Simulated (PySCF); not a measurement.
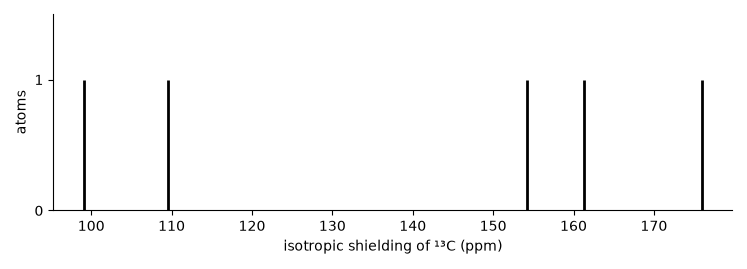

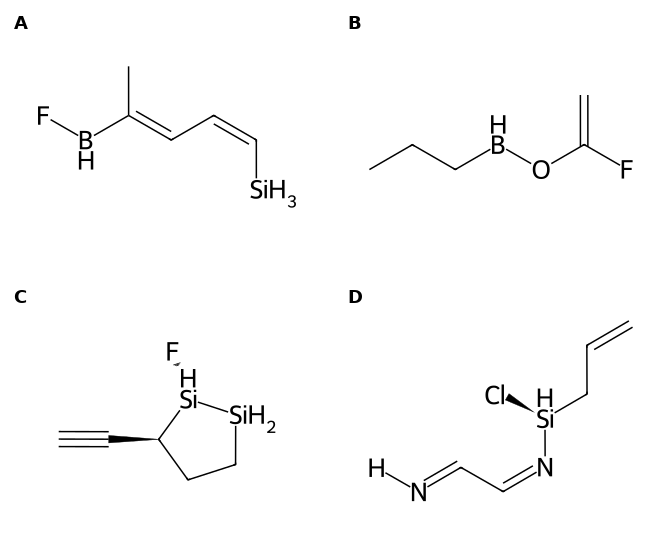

The sticks are computed shieldings of one of the molecules, for one fixed geometry (GFN2-xTB) with near-equal lines merged to their mean. Low shielding means a high chemical shift. Method: GIAO PBE0/pcSseg-1 NMR shielding, non-relativistic, gas phase (PySCF 2.14.0).

### Which molecule gives this pattern?

C, `C#C[C@@H]1CC[SiH2][Si@H]1F`. Its 5 C atoms give lines at 99.1, 109.5, 154.2, 161.4, 175.9 ppm.

The geometry is semi-empirical. Around B, Si such bond lengths and angles can be off by a tenth of an ångström or more and by several degrees, and values that hang on the shape move with them.

Timing: 4 timed runs behind this (PBE0/pcSseg-1 NMR shielding; inputs of 17 to 18 atoms) took 68 s to 2.1 min of wall time each, on one thread of AMD EPYC or Intel Xeon at 2.5 GHz. The hosts were shared with other jobs, which can slow a run.
